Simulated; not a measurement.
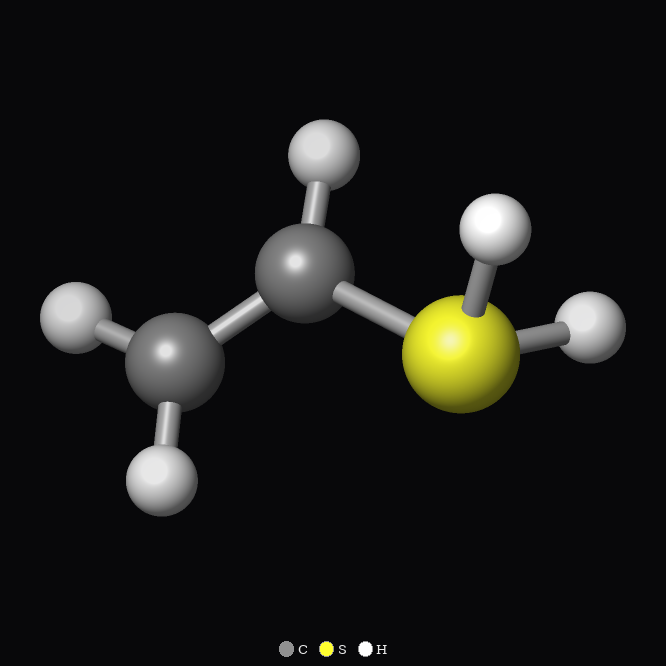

Charge +1, singlet. The computed structure is the end point of a PBE0-D4/def2-TZVP optimisation. No frequency run is at hand to confirm it as a minimum. Method: RKS PBE0-D4/def2-TZVPP.

Computed properties:

The species is C2H5S(+).
- HOMO energy (Kohn–Sham orbital): −14.26 eV
- LUMO energy (Kohn–Sham orbital): −6.62 eV
- HOMO–LUMO gap: 7.63 eV
- dispersion correction: −8.6 kJ/mol

Timing: the PBE0-D4/def2-TZVPP run behind this (8 atoms in its input) took 2.3 s on 2 threads of Arm Neoverse V2. The host was shared with other jobs. The program was a development build.
